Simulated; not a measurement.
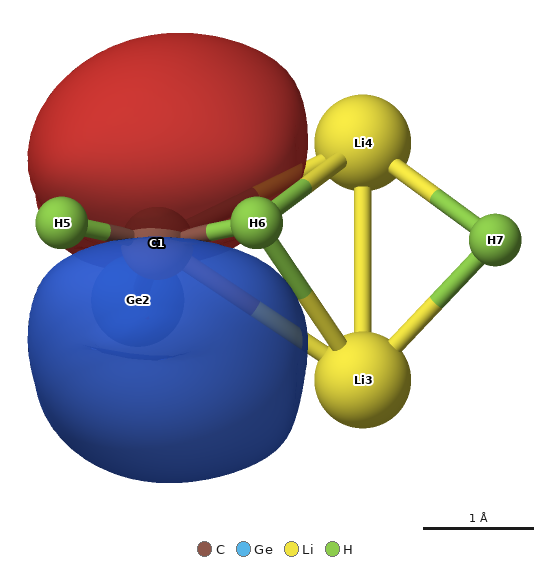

*CH$_{3}$GeLi$_{2}$ (charge −1). The HOMO−1 at ±0.1 Å⁻³ᐟ² (blue and red are the two phases), seen from one side.*

Geometry: r2SCAN-D4/def2-SVPD; the highest occupied orbital lies above zero, a sign that basis and functional describe the outermost electron poorly.

Theory: isolated molecule in a Gaussian basis; Kohn-Sham density functional theory, functional PBE0.

| atom | x (Å) | y (Å) | z (Å) |
| --- | --- | --- | --- |
| C | -1.9614 | -0.6482 | -2.0612 |
| Ge | -0.7370 | -2.0489 | -2.4133 |
| Li | -0.4862 | -0.3539 | -0.3619 |
| Li | -0.0513 | 0.5342 | -2.3862 |
| H | -3.0313 | -0.7201 | -2.3226 |
| H | -1.8327 | 0.3721 | -1.5857 |
| H | 0.0400 | 1.3177 | -0.7692 |

Q: What is the character of this orbital?

A: By Hirshfeld shares it lies mainly on C1 (about 50 %) and Ge2 (about 30 %). Its energy is −1.70 eV.

Cost: the run behind this (7 atoms in its input) took 1.8 s of wall time on 2 threads of Intel Xeon 6975P-C (Granite Rapids). The host was shared, so the time is rough. The program was a development build.
